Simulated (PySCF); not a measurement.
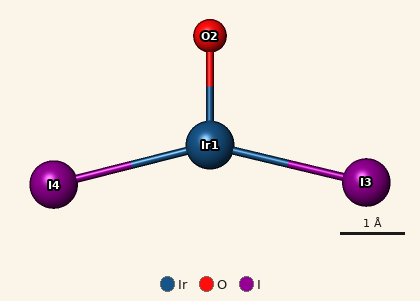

Fig. 1: The input geometry (ball-and-stick view, seen on its broad side; atoms are numbered from 1 in the order of the input). Sticks mark near contacts.

# IrOI2: frequency calculation

System: IrOI2, multiplicity 4.
Method: UKS-based PBE0, Ir def2-SVP with ECP60, O def2-SVP, I def2-SVP with ECP28; non-relativistic Hamiltonian with a scalar-relativistic core potential; density fitting (PySCF 2.14.0).

### Input
```python
from pyscf import gto, scf, dft
mol = gto.M(atom='''
Ir     0.000000     0.000000     0.272857
O      0.000000     0.000000     1.997798
I     -2.478059     0.000000    -0.334075
I      2.478059     0.000000    -0.334075''',
    basis={'Ir': 'def2-SVP', 'O': 'def2-SVP', 'I': 'def2-SVP'},
    ecp={'Ir': 'def2-SVP', 'I': 'def2-SVP'},
    charge=0, spin=3)
mf = dft.UKS(mol, xc='PBE0')
mf.grids.atom_grid = (75, 302)
aux = {'Ir': 'def2-universal-JKFIT', 'O': 'def2-universal-JKFIT', 'I': 'def2-universal-JKFIT'}
mf = mf.density_fit(auxbasis=aux)
mf.conv_tol = 1e-09
mf.diis_space = 10
mf.max_cycle = 60
mf.verbose = 4
mf.kernel()
```

The script is an equivalent of the set-up of the self-consistent field. The run itself was carried out by a driver, which started from the orbitals of the step before it where there was one and computed the further properties.

Run on 4 threads of Arm Neoverse V2, 128 GiB of memory available, shared host.

Launched with:
```bash
OMP_NUM_THREADS=4 python axn.py task.json out
```

### Log
```
init E= -774.859285089302
  alpha nocc = 39  HOMO = -0.265712935954284  LUMO = -0.111553083561635
  beta  nocc = 36  HOMO = -0.293446504523986  LUMO = -0.190070577144976
  HOMO = -0.265712935954  LUMO = -0.190070577145  gap/eV = 2.05833
cycle= 1 E= -774.85928508831  delta_E= 9.91e-10  |g|= 4.75e-05  |ddm|= 7.02e-05
  alpha nocc = 39  HOMO = -0.265703760192075  LUMO = -0.111539724795211
  beta  nocc = 36  HOMO = -0.293445924701909  LUMO = -0.190065237326099
  HOMO = -0.265703760192  LUMO = -0.190065237326  gap/eV = 2.05823
cycle= 2 E= -774.859285081676  delta_E= 6.63e-09  |g|= 0.000125  |ddm|= 0.000173
  alpha nocc = 39  HOMO = -0.265709372430255  LUMO = -0.111547928227118
  beta  nocc = 36  HOMO = -0.293446423059418  LUMO = -0.190067671547084
  HOMO = -0.26570937243  LUMO = -0.190067671547  gap/eV = 2.05832
cycle= 3 E= -774.85928508933  delta_E= -7.65e-09  |g|= 1.93e-05  |ddm|= 0.000119
  alpha nocc = 39  HOMO = -0.265710165393212  LUMO = -0.111549056273606
  beta  nocc = 36  HOMO = -0.293446381370031  LUMO = -0.190068830868423
  HOMO = -0.265710165393  LUMO = -0.190068830868  gap/eV = 2.05831
cycle= 4 E= -774.859285089496  delta_E= -1.66e-10  |g|= 2.5e-07  |ddm|= 1.56e-05
  alpha nocc = 39  HOMO = -0.265710157971633  LUMO = -0.111549058293612
  beta  nocc = 36  HOMO = -0.293446372685036  LUMO = -0.190068844430158
  HOMO = -0.265710157972  LUMO = -0.19006884443  gap/eV = 2.05830
cycle= 5 E= -774.859285089496  delta_E= 4.55e-13  |g|= 1.79e-07  |ddm|= 6.43e-07
  alpha nocc = 39  HOMO = -0.265710141436195  LUMO = -0.111549032009314
  beta  nocc = 36  HOMO = -0.293446375940542  LUMO = -0.190068855264144
  HOMO = -0.265710141436  LUMO = -0.190068855264  gap/eV = 2.05830
Extra cycle  E= -774.859285089496  delta_E=    0  |g|= 3.5e-07  |ddm|= 6.33e-07
converged SCF energy = -774.859285089496  <S^2> = 3.7657266  2S+1 = 4.0078556
```

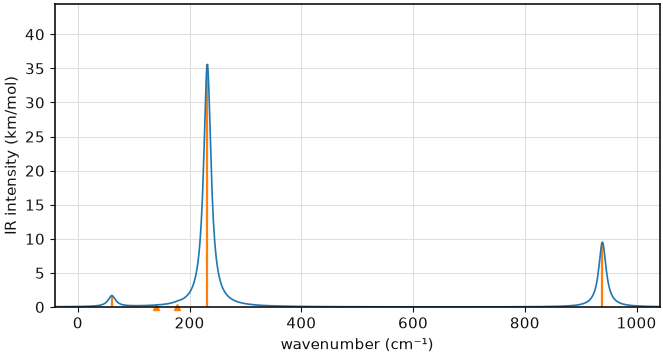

Fig. 2: Harmonic infrared spectrum, unscaled: sticks (degenerate modes added up, dark ones marked on the axis) with a Lorentzian envelope of 16 cm⁻¹ full width, scaled to the tallest stick. 6 modes from 61 to 939 cm⁻¹, none imaginary. The strongest line is at 232 cm⁻¹ (36 km/mol). All modes, in cm⁻¹ (km/mol): 61 (1.6), 61 (0.0), 140 (0.0), 178 (0.1), 232 (36), 939 (9.5).

### Key numbers

| quantity | value |
| --- | --- |
| outcome | converged |
| total energy | −774.859285 hartree |
| ⟨S²⟩ | 3.766 |
| zero-point energy | 0.003669 hartree |
| dipole moment | 1.62 D |
| wavenumbers, lowest and highest | 61 and 939 cm⁻¹ |
| wall time | 75 s (CPU time 3.9 min) |
| peak memory | 1.2 GiB |
